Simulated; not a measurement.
# STM images of Al(210)

Constant-current images of Al(210), simulated with PBE-D3(BJ), 16 × 14 k-points in the plane, at a sample bias of −1 V and +1 V. Heights count from the topmost atom.

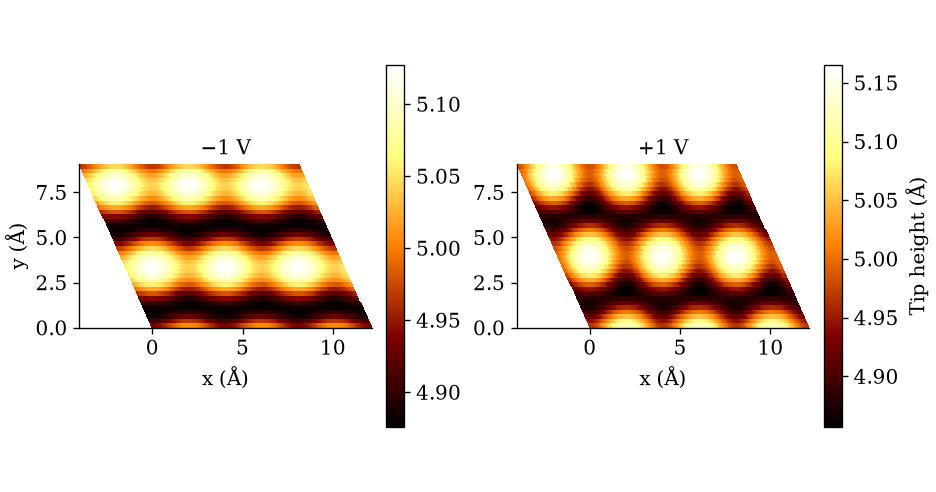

At −1 V, where electrons tunnel out of filled states of the sample, the tip stands highest over an Al atom of the outermost layer, and its height varies by 0.25 Å. At +1 V, where electrons tunnel into empty states of the sample, the tip stands highest 0.4 Å beside an Al atom of the outermost layer, and its height varies by 0.31 Å. The images rest on the density of states at the tip's centre (Tersoff–Hamann), without a real tip's shape or forces.

Run time: 2.3 min on 2 threads of Arm Neoverse V1, shared host (SCF and DOS, PBE-D3(BJ), Al, 10 atoms, k-mesh 16×14×1, cutoff 420 eV).
